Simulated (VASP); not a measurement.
# GdCd2 with PBEsol + U: from relaxation to properties, part 2 of 11

What structure does GdCd2 take at this level, and what are its properties? The start is a computed cell from the Materials Project.

VASP 6.6.1, plane waves and PAW; the level of theory is named at each step.

Still holding for the runs below: The k-mesh is coarse for a metal.

So far, moment of the cell, from the last line of the log (μB): step 2 (magnetic order: ferromagnetic) 7.59.

### 3. Magnetic order: antiferromagnetic, q = (0, 0, 1/2)

This step: PBEsol, DFT+U (Gd f 5 eV), spin-polarised from an antiferromagnetic start; plane waves and PAW (Gd, Cd) (VASP 6.6.1).

System of this step: GdCd2. Symmetry: P6/mmm, No. 191, hexagonal system. The conventional cell has a = 4.965 Å, b = 4.965 Å, c = 3.481 Å, α = 90.00°, β = 90.00°, γ = 120.00°. Nearest to Gd lie 12 Cd at 3.35 Å and 2 Gd at 3.48 Å. Nearest to Cd lie 3 Cd at 2.87 Å and 6 Gd at 3.35 Å. Farther neighbours are not listed.

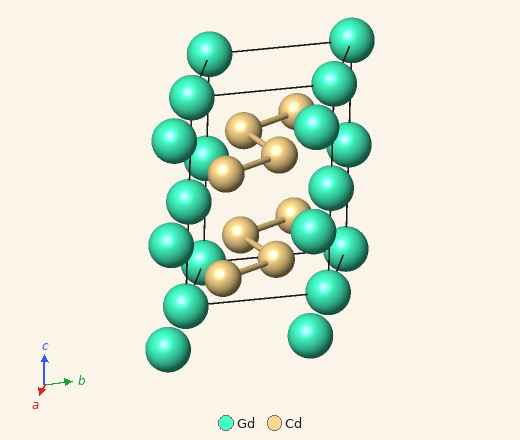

The cell of this step (gadolinium teal, cadmium orange). 2×1×1 cells are drawn. Some periodic images of atoms are drawn too.

Next, a pattern with opposite moments, which needs a doubled cell; q is given in the reciprocal vectors of the primitive cell.

INCAR

```
SYSTEM = GdCd2
PREC = Accurate
ENCUT = 450
EDIFF = 1E-06
NELM = 150
ISMEAR = 1
SIGMA = 0.2
LREAL = .FALSE.
ALGO = Normal
GGA = PS
NBANDS = 55
ISPIN = 2
MAGMOM = 7 -7 0 0 0 0
LDAU = .TRUE.
LDAUTYPE = 2
LDAUL = 3 -1
LDAUU = 5 0
LDAUJ = 0 0
LDAUPRINT = 1
LASPH = .TRUE.
LMAXMIX = 6
AMIX = 0.2
BMIX = 1E-04
AMIX_MAG = 0.8
BMIX_MAG = 1E-04
LORBIT = 11
LWAVE = .FALSE.
LCHARG = .FALSE.
KPAR = 8
ISIF = 2
```

POSCAR

```
GdCd2
1.0
    4.9646396048      0.0000000000      0.0000000000
   -2.4823198024      4.2995040184      0.0000000000
    0.0000000000      0.0000000000      6.9616048000
Gd Cd
2 4
Direct
    0.0000000000      0.0000000000      0.0000000000
    0.0000000000      0.0000000000      0.5000000000
    0.6666666700      0.3333333300      0.2500000000
    0.6666666700      0.3333333300      0.7500000000
    0.3333333300      0.6666666700      0.2500000000
    0.3333333300      0.6666666700      0.7500000000
```

KPOINTS

```
Automatic mesh
0
Gamma
5 5 4
0 0 0
```

Potentials, in the order of the species: Gd and Cd (PBE family, release 64).

The run is started by

```
$ mpirun -np 8 vasp_std
```

Output:

```text
[banner, memory and clock lines left out]
running    8 mpi-ranks, on    1 nodes
 distrk:  each k-point on    1 cores,    8 groups
 distr:  one band on    1 cores,    1 groups

 POSCAR found type information on POSCAR GdCd
 POSCAR found :  2 types and       6 ions
 [... a notice as in an earlier step ...]

 [... a notice as in an earlier step ...]

 LDA part: xc-table for (Slater+PW92), standard interpolation
 POSCAR, INCAR and KPOINTS ok, starting setup
 FFT: planning ... GRIDC
 FFT: planning ... GRID_SOFT
 FFT: planning ... GRID
 WAVECAR not read
 entering main loop
       N       E                     dE             d eps       ncg     rms          rms(c)
DAV:   1     0.735087894435E+03    0.73509E+03   -0.31035E+04  5233   0.671E+03
DAV:   2     0.123002443917E+03   -0.61209E+03   -0.55130E+03  5583   0.838E+02
DAV:   3    -0.401879698281E+01   -0.12702E+03   -0.12224E+03  4985   0.259E+02
DAV:   4    -0.183002116482E+02   -0.14281E+02   -0.14113E+02  6097   0.691E+01
DAV:   5    -0.204488545225E+02   -0.21486E+01   -0.21420E+01  6272   0.260E+01    0.563E+01
DAV:   6    -0.297315154149E+02   -0.92827E+01   -0.91185E+00  5208   0.659E+01    0.454E+01
DAV:   7    -0.302996051658E+02   -0.56809E+00   -0.21575E+00  6192   0.159E+01    0.430E+01
DAV:   8    -0.303063740859E+02   -0.67689E-02   -0.57912E-01  6000   0.508E+00    0.257E+01
DAV:   9    -0.303189535947E+02   -0.12580E-01   -0.12956E-01  5576   0.800E+00    0.241E+01
DAV:  10    -0.303276589921E+02   -0.87054E-02   -0.97568E-02  6365   0.544E+00    0.278E+00
DAV:  11    -0.303281718882E+02   -0.51290E-03   -0.14584E-02  5456   0.593E-01    0.203E+00
DAV:  12    -0.303281459328E+02    0.25955E-04   -0.19939E-03  6390   0.485E-01    0.204E+00
DAV:  13    -0.303269441637E+02    0.12018E-02   -0.32728E-03  5754   0.107E+00    0.117E+00
DAV:  14    -0.303269774467E+02   -0.33283E-04   -0.68676E-04  6490   0.195E-01    0.107E+00
DAV:  15    -0.303269258535E+02    0.51593E-04   -0.51904E-04  5522   0.196E-01    0.200E-01
DAV:  16    -0.303269425034E+02   -0.16650E-04   -0.11892E-04  6538   0.604E-02    0.188E-01
DAV:  17    -0.303269386253E+02    0.38782E-05   -0.16313E-05  5520   0.611E-02    0.159E-01
DAV:  18    -0.303269374042E+02    0.12211E-05   -0.65074E-06  4130   0.347E-02    0.120E-01
DAV:  19    -0.303269366042E+02    0.79994E-06   -0.12044E-06  2888   0.219E-02
   1 F= -.30326937E+02 E0= -.30329794E+02  d E =0.857126E-02  mag=    -0.0000
```

The job ended after 75 s (8 MPI ranks of Intel Xeon Platinum 8259CL at 2.50GHz (Skylake/Cascade Lake), shared host; peak memory 3.1 GiB).

OUTCAR, selected parts (step 3):

```text
  LATTYP: Found a hexagonal cell.
 ALAT       =     4.9646396048
 C/A-ratio  =     1.4022376958

The static configuration has the point symmetry D_6h.

 Found     15 irreducible k-points:

   k-points           NKPTS =     15   k-points in BZ     NKDIM =     15   number of bands    NBANDS=     55

   dimension x,y,z NGX =    36 NGY =   36 NGZ =   48
   dimension x,y,z NGXF=    72 NGYF=   72 NGZF=   96

   ENCUT  =  450.0 eV  33.07 Ry    5.75 a.u.   8.59  8.59 12.04*2*pi/ulx,y,z

   NELECT =      84.0000    total number of electrons

atom =   1  type =  1  l = 3

 onsite density matrix

spin component  1

  0.9899 -0.0000  0.0000  0.0000 -0.0000 -0.0000  0.0000
 -0.0000  0.9902  0.0000 -0.0000 -0.0000  0.0000 -0.0000
  0.0000  0.0000  0.9901 -0.0000 -0.0000 -0.0000  0.0000
  0.0000 -0.0000 -0.0000  0.9896  0.0000  0.0000  0.0000
 -0.0000 -0.0000 -0.0000  0.0000  0.9901 -0.0000  0.0000
 -0.0000  0.0000 -0.0000  0.0000 -0.0000  0.9902 -0.0000
  0.0000 -0.0000  0.0000  0.0000  0.0000 -0.0000  0.9904

spin component  2

  0.0013  0.0000  0.0000 -0.0000 -0.0000  0.0000 -0.0000
  0.0000  0.0034  0.0000 -0.0000  0.0000  0.0000  0.0000
  0.0000  0.0000  0.0029  0.0000 -0.0000  0.0000  0.0000
 -0.0000 -0.0000  0.0000  0.0013  0.0000  0.0000 -0.0000
 -0.0000  0.0000 -0.0000  0.0000  0.0029 -0.0000  0.0000
  0.0000  0.0000  0.0000  0.0000 -0.0000  0.0034 -0.0000
 -0.0000  0.0000  0.0000 -0.0000  0.0000 -0.0000  0.0021

 occupancies and eigenvectors

  o =  0.0013  v =  0.0000  0.0000  0.0000  0.0000  0.0000  0.0000  0.0000  1.0000 -0.0000 -0.0000  0.0000  0.0000 -0.0000  0.0000      0.0000  0.0000  0.0000  0.0000  0.0000  0.0000  0.0000  0.0000  0.0000  0.0000  0.0000  0.0000  0.0000  0.0000
  o =  0.0013  v =  0.0000  0.0000  0.0000  0.0000  0.0000  0.0000  0.0000  0.0000  0.0000  0.0000 -1.0000  0.0000  0.0000 -0.0000      0.0000  0.0000  0.0000  0.0000  0.0000  0.0000  0.0000  0.0000  0.0000  0.0000  0.0000  0.0000  0.0000  0.0000
  o =  0.0021  v =  0.0000  0.0000  0.0000  0.0000  0.0000  0.0000  0.0000  0.0000 -0.0000  0.0000  0.0000  0.0000  0.0000 -1.0000      0.0000  0.0000  0.0000  0.0000  0.0000  0.0000  0.0000  0.0000  0.0000  0.0000  0.0000  0.0000  0.0000  0.0000
  o =  0.0029  v =  0.0000  0.0000  0.0000  0.0000  0.0000  0.0000  0.0000  0.0000 -0.0000  0.0015  0.0000  1.0000  0.0000  0.0000      0.0000  0.0000  0.0000  0.0000  0.0000  0.0000  0.0000  0.0000  0.0000  0.0000  0.0000  0.0000  0.0000  0.0000
  o =  0.0029  v =  0.0000  0.0000  0.0000  0.0000  0.0000  0.0000  0.0000 -0.0000  0.0000 -1.0000 -0.0000  0.0015  0.0000  0.0000      0.0000  0.0000  0.0000  0.0000  0.0000  0.0000  0.0000  0.0000  0.0000  0.0000  0.0000  0.0000  0.0000  0.0000
  o =  0.0034  v =  0.0000  0.0000  0.0000  0.0000  0.0000  0.0000  0.0000  0.0000 -0.9999 -0.0000  0.0000 -0.0000  0.0153  0.0000      0.0000  0.0000  0.0000  0.0000  0.0000  0.0000  0.0000  0.0000  0.0000  0.0000  0.0000  0.0000  0.0000  0.0000
  o =  0.0034  v =  0.0000  0.0000  0.0000  0.0000  0.0000  0.0000  0.0000  0.0000  0.0153  0.0000  0.0000 -0.0000  0.9999 -0.0000      0.0000  0.0000  0.0000  0.0000  0.0000  0.0000  0.0000  0.0000  0.0000  0.0000  0.0000  0.0000  0.0000  0.0000
  o =  0.9896  v =  0.0000  0.0000 -0.0000 -1.0000 -0.0000  0.0000  0.0000  0.0000  0.0000  0.0000  0.0000  0.0000  0.0000  0.0000      0.0000  0.0000  0.0000  0.0000  0.0000  0.0000  0.0000  0.0000  0.0000  0.0000  0.0000  0.0000  0.0000  0.0000
  o =  0.9899  v =  1.0000  0.0000 -0.0000  0.0000  0.0000  0.0000 -0.0000  0.0000  0.0000  0.0000  0.0000  0.0000  0.0000  0.0000      0.0000  0.0000  0.0000  0.0000  0.0000  0.0000  0.0000  0.0000  0.0000  0.0000  0.0000  0.0000  0.0000  0.0000
  o =  0.9901  v =  0.0000  0.0000  0.0000 -0.0000  1.0000 -0.0000 -0.0000  0.0000  0.0000  0.0000  0.0000  0.0000  0.0000  0.0000      0.0000  0.0000  0.0000  0.0000  0.0000  0.0000  0.0000  0.0000  0.0000  0.0000  0.0000  0.0000  0.0000  0.0000
  o =  0.9901  v =  0.0000  0.0000  1.0000 -0.0000 -0.0000  0.0000 -0.0000  0.0000  0.0000  0.0000  0.0000  0.0000  0.0000  0.0000      0.0000  0.0000  0.0000  0.0000  0.0000  0.0000  0.0000  0.0000  0.0000  0.0000  0.0000  0.0000  0.0000  0.0000
  o =  0.9902  v =  0.0000  0.0519 -0.0000 -0.0000 -0.0000 -0.9987 -0.0000  0.0000  0.0000  0.0000  0.0000  0.0000  0.0000  0.0000      0.0000  0.0000  0.0000  0.0000  0.0000  0.0000  0.0000  0.0000  0.0000  0.0000  0.0000  0.0000  0.0000  0.0000
  o =  0.9902  v =  0.0000 -0.9987  0.0000 -0.0000  0.0000 -0.0519  0.0000  0.0000  0.0000  0.0000  0.0000  0.0000  0.0000  0.0000      0.0000  0.0000  0.0000  0.0000  0.0000  0.0000  0.0000  0.0000  0.0000  0.0000  0.0000  0.0000  0.0000  0.0000
  o =  0.9904  v =  0.0000  0.0000  0.0000  0.0000  0.0000 -0.0000  1.0000  0.0000  0.0000  0.0000  0.0000  0.0000  0.0000  0.0000      0.0000  0.0000  0.0000  0.0000  0.0000  0.0000  0.0000  0.0000  0.0000  0.0000  0.0000  0.0000  0.0000  0.0000

atom =   2  type =  1  l = 3

 onsite density matrix

spin component  1

  0.0013 -0.0000  0.0000  0.0000 -0.0000  0.0000 -0.0000
 -0.0000  0.0034  0.0000 -0.0000  0.0000  0.0000 -0.0000
  0.0000  0.0000  0.0029  0.0000 -0.0000  0.0000  0.0000
  0.0000 -0.0000  0.0000  0.0013 -0.0000  0.0000  0.0000
 -0.0000  0.0000 -0.0000 -0.0000  0.0029 -0.0000  0.0000
  0.0000  0.0000  0.0000  0.0000 -0.0000  0.0034 -0.0000
[...]
o =  0.9896  v =  0.0000  0.0000  0.0000  0.0000  0.0000  0.0000  0.0000  0.0000 -0.0000  0.0000  1.0000 -0.0000 -0.0000  0.0000      0.0000  0.0000  0.0000  0.0000  0.0000  0.0000  0.0000  0.0000  0.0000  0.0000  0.0000  0.0000  0.0000  0.0000
  o =  0.9899  v =  0.0000  0.0000  0.0000  0.0000  0.0000  0.0000  0.0000  1.0000  0.0000 -0.0000 -0.0000  0.0000  0.0000 -0.0000      0.0000  0.0000  0.0000  0.0000  0.0000  0.0000  0.0000  0.0000  0.0000  0.0000  0.0000  0.0000  0.0000  0.0000
  o =  0.9901  v =  0.0000  0.0000  0.0000  0.0000  0.0000  0.0000  0.0000 -0.0000  0.0000 -0.0000 -0.0000 -1.0000  0.0000  0.0000      0.0000  0.0000  0.0000  0.0000  0.0000  0.0000  0.0000  0.0000  0.0000  0.0000  0.0000  0.0000  0.0000  0.0000
  o =  0.9901  v =  0.0000  0.0000  0.0000  0.0000  0.0000  0.0000  0.0000  0.0000 -0.0000  1.0000 -0.0000 -0.0000  0.0000 -0.0000      0.0000  0.0000  0.0000  0.0000  0.0000  0.0000  0.0000  0.0000  0.0000  0.0000  0.0000  0.0000  0.0000  0.0000
  o =  0.9902  v =  0.0000  0.0000  0.0000  0.0000  0.0000  0.0000  0.0000  0.0000  0.0132  0.0000 -0.0000 -0.0000 -0.9999 -0.0000      0.0000  0.0000  0.0000  0.0000  0.0000  0.0000  0.0000  0.0000  0.0000  0.0000  0.0000  0.0000  0.0000  0.0000
  o =  0.9902  v =  0.0000  0.0000  0.0000  0.0000  0.0000  0.0000  0.0000  0.0000 -0.9999 -0.0000 -0.0000 -0.0000 -0.0132  0.0000      0.0000  0.0000  0.0000  0.0000  0.0000  0.0000  0.0000  0.0000  0.0000  0.0000  0.0000  0.0000  0.0000  0.0000
  o =  0.9904  v =  0.0000  0.0000  0.0000  0.0000  0.0000  0.0000  0.0000  0.0000  0.0000  0.0000 -0.0000  0.0000 -0.0000  1.0000      0.0000  0.0000  0.0000  0.0000  0.0000  0.0000  0.0000  0.0000  0.0000  0.0000  0.0000  0.0000  0.0000  0.0000

 E-fermi :   2.7018

 spin component 1
 k-point     1 :       0.0000    0.0000    0.0000
  band No.  band energies     occupation
    ...
     37      -1.2451      1.00000
     38      -0.3983      1.00000
     39       1.8204      1.00000
     40       1.8204      1.00000
     41       2.5580      0.96632
     42       3.2460     -0.00041
     43       3.2460     -0.00041
     44       3.8769     -0.00000
     45       4.8135     -0.00000
     46       4.8135     -0.00000
    ...

 k-point     2 :       0.2000    0.0000    0.0000
  band No.  band energies     occupation
    ...
     39       0.5513      1.00000
     40       1.9887      1.00000
     41       2.3946      1.02601
     42       2.4436      1.03484
     43       2.4700      1.03473
     44       3.6481     -0.00000
     45       4.8609     -0.00000
     46       4.9011     -0.00000
     47       4.9761     -0.00000
     48       5.0651     -0.00000
    ...

 k-point     3 :       0.4000    0.0000    0.0000
  band No.  band energies     occupation
    ...
     40       1.3974      1.00000
     41       1.6842      1.00000
     42       2.1071      1.00011
     43       2.3666      1.01960
     44       2.5598      0.96334
     45       4.3804     -0.00000
     46       4.7387     -0.00000
     47       5.0982     -0.00000
     48       5.1186     -0.00000
     49       5.1445     -0.00000
    ...

 k-point     4 :       0.2000    0.2000    0.0000
  band No.  band energies     occupation
    ...
     38      -0.4691      1.00000
     39       0.9265      1.00000
     40       1.0330      1.00000
     41       1.0663      1.00000
     42       2.5411      0.99098
     43       2.8052      0.12083
     44       2.9645     -0.03438
     45       4.5767     -0.00000
     46       4.9454     -0.00000
     47       4.9494     -0.00000
    ...

  Total       -2.0504644     -2.0504644     -2.9332382      0.0000000     -0.0000000     -0.0000000
  in kB      -22.1078932    -22.1078932    -31.6258689      0.0000000     -0.0000000     -0.0000000
  external PRESSURE =     -25.2805518 kB  Pullay stress =       0.0000000 kB

  energy-cutoff  :      450.00
  volume of cell :      148.60
      direct lattice vectors                 reciprocal lattice vectors
     4.964639605  0.000000000  0.000000000     0.201424490  0.116292483  0.000000000
    -2.482319802  4.299504018  0.000000000     0.000000000  0.232584967  0.000000000
     0.000000000  0.000000000  6.961604800     0.000000000  0.000000000  0.143645040

 POSITION                                       TOTAL-FORCE (eV/Angst)
 -----------------------------------------------------------------------------------
      0.00000      0.00000      0.00000        -0.000000      0.000000      0.000000
      0.00000      0.00000      3.48080        -0.000000      0.000000      0.000000
      2.48232      1.43317      1.74040        -0.000000     -0.000000     -0.000000
      2.48232      1.43317      5.22120         0.000000     -0.000000     -0.000000
     -0.00000      2.86634      1.74040         0.000000      0.000000      0.000000
     -0.00000      2.86634      5.22120        -0.000000      0.000000      0.000000
 -----------------------------------------------------------------------------------
    total drift:                               -0.000000      0.000000      0.000000

  FREE ENERGIE OF THE ION-ELECTRON SYSTEM (eV)
  ---------------------------------------------------
  free  energy   TOTEN  =       -30.3269366042 eV

  energy  without entropy=      -30.3355078690  energy(sigma->0) =      -30.32979369

 total charge
# of ion       s       p       d       f       tot
--------------------------------------------------
    1        2.040   5.578   0.550   6.942  15.110
    2        2.040   5.578   0.550   6.942  15.110
    3        0.559   0.374   9.438   0.000  10.371
    4        0.559   0.374   9.438   0.000  10.371
    5        0.559   0.374   9.438   0.000  10.371
    6        0.559   0.374   9.438   0.000  10.371
--------------------------------------------------
tot          6.317  12.652  38.852  13.884  71.705

 magnetization (x)
# of ion       s       p       d       f       tot
--------------------------------------------------
    1        0.002  -0.077   0.129   6.908   6.962
    2       -0.002   0.077  -0.129  -6.908  -6.962
    3        0.000   0.000   0.000   0.000   0.000
    4        0.000   0.000   0.000   0.000   0.000
    5        0.000   0.000   0.000   0.000   0.000
    6        0.000   0.000   0.000   0.000   0.000
--------------------------------------------------
tot          0.000   0.000   0.000   0.000   0.000

[... 1 part as in an earlier step ...]

[... 6 further parts left out ...]
```

At this level the cell is under a tension of 2.5 GPa, so at these settings it is away from equilibrium.

This step gave:

| Item | Value |
| --- | --- |
| SCF cycles | 19 |
| electrons | 84 |
| bands | 55 |
| irreducible k-points | 15 |
| free energy (TOTEN) | -30.33 eV |
| energy at zero smearing | -30.33 eV |
| Fermi energy | 2.702 eV |
| pressure | -2.528 GPa |

Spin moment in the PAW sphere by atom:

```csv
atom,spin moment in the PAW sphere (μB)
Gd1,6.96
Gd2,-6.96
Cd3,0.00
Cd4,0.00
Cd5,0.00
Cd6,0.00
```

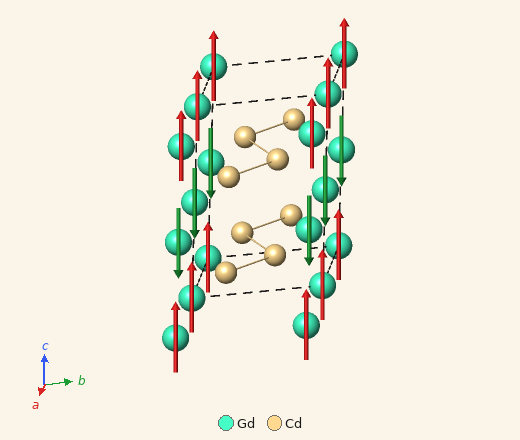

Spin moment in the PAW sphere as arrows, the longest 6.96 μB. Up and down stand for the sign. Arrows give size and sign along the axis of quantisation, drawn up and down the page. The two directions have two colours. 2×1×1 cells are drawn. Some periodic images of atoms are drawn too.

The energy lies +10.1 meV an atom from the first pattern. The run ends antiferromagnetic with a largest moment of 6.96 μB, and the mesh shows no gap.

[end of part 2 of 11]

[Lines on the potential files, build, host, timing and source positions are cut from VASP's logs without a mark.]

[Logs are printed without paths, hosts, clocks, repeated set-up lines and the standing remarks that a program may print on its own settings, such as how far it seeks lower states.]

[Hosts, paths, dates, database ids (printed as entryN), source tags and the programs' standing remarks are cut or masked in the printed files.]

[A measured line is paired with the nearest computed mode of its activity, which favours agreement.]

[In band tables of VASP the shares of atoms and orbitals are scaled to a sum of 1 inside the atoms' spheres.]
